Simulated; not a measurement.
## blue phosphorene 3 layers, AB: dipole of the cell against applied field, fitted and tested on a withheld row

System: blue phosphorene 3 layers, AB, 6 P in the cell. Cell as run: a = 3.253, b = 3.253, c = 28.903 Å, angles 90.0, 90.0, 120.0°, 6 atoms. From the study “3-layer blue phosphorene (AB) in a perpendicular field”.

Method: plane-wave DFT, PBE-D3(BJ), built-in PAW; response to a field along the normal, atoms held. The program's warnings: xc potential rough in thin density. Semilocal functionals give gaps that are too small, and excitons are not included.

The table, with one value held back:

```csv
applied field (V/Å),dipole of the cell (e·Å)
-0.4,-0.2320
-0.3,-0.1738
-0.2,-0.1157
-0.1,?
-0.05,-0.0288
0,0.0002
0.05,0.0292
0.1,0.0581
0.2,0.1161
0.3,0.1742
0.4,0.2325
```

**Question.** What dipole of the cell should the row at applied field = -0.1 V/Å hold? Fit a suitable law to the other rows.

**Law.** In a weak field the induced dipole is proportional to the field, so the points should lie on a straight line whose intercept is the permanent dipole. In symbols, p = c0 + c1 F, with dipole of the cell in e·Å.

**Fit.** Least squares on 10 rows: the means are 0.01 for F and 0.006 for the value; the sums about the means are Sxx = 0.594 and Sxy = 0.34467. So c1 = Sxy/Sxx = 0.580253 and c0 = 0.006 − c1 × 0.01 = 1.9747e-4.

```csv
applied field (V/Å),computed,fit,computed − fit
-0.4,-0.2320,-0.23190,-0.00010
-0.3,-0.1738,-0.17388,0.00008
-0.2,-0.1157,-0.11585,0.00015
-0.05,-0.0288,-0.02882,0.00002
0,0.0002,0.00020,0.00000
0.05,0.0292,0.02921,-0.00001
0.1,0.0581,0.05822,-0.00012
0.2,0.1161,0.11625,-0.00015
0.3,0.1742,0.17427,-0.00007
0.4,0.2325,0.23230,0.00020
```

The slope, 0.58 e Å²/V, is the response of the cell; times 14.40 eV Å it is a polarisability volume α of 8.36 Å³. Over the cell's area of 9.167 Å², 4πα/A = 11.5 Å, which in a slab model is d (1 − 1/ε).

**Prediction.** At applied field = -0.1 V/Å the law predicts -0.05783 e·Å. The computed value is -0.0577 e·Å, 0.00013 above the prediction (0.2 % of it). The row lies between fitted rows, so this is an interpolation. The miss is about equal to the rms residual of the fit, 0.00011.

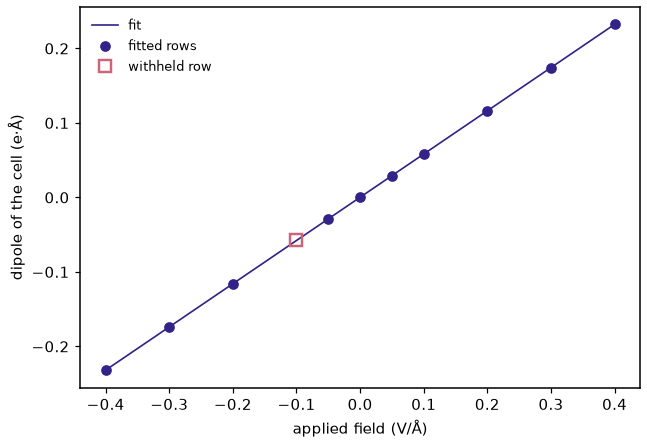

The rows, the fitted law and the withheld row.

Measured cost of this study's runs, whether or not they are used above (PBE-D3(BJ), P, 6 atoms, k-mesh 18×18×1, cutoff 420 eV), all on 2 threads of Intel Xeon at 2.50GHz (Skylake/Cascade Lake), shared host:

| run | runs | wall time |
| --- | --- | --- |
| SCF, bands and DOS | 1 | 39 s |
| SCF and bands | 10 | 39 to 53 s each |

[Logs are printed without paths, hosts, clocks, repeated set-up lines and the standing remarks that a program may print on its own settings, such as how far it seeks lower states.]

[Hosts, paths, dates, database ids (printed as entryN), source tags and the programs' standing remarks are cut or masked in the printed files.]

[Maps of the electrostatic potential energy from the program leave out the sawtooth potential of an applied field or a dipole correction, so their vacuum need not be flat; planar profiles and work functions include it.]
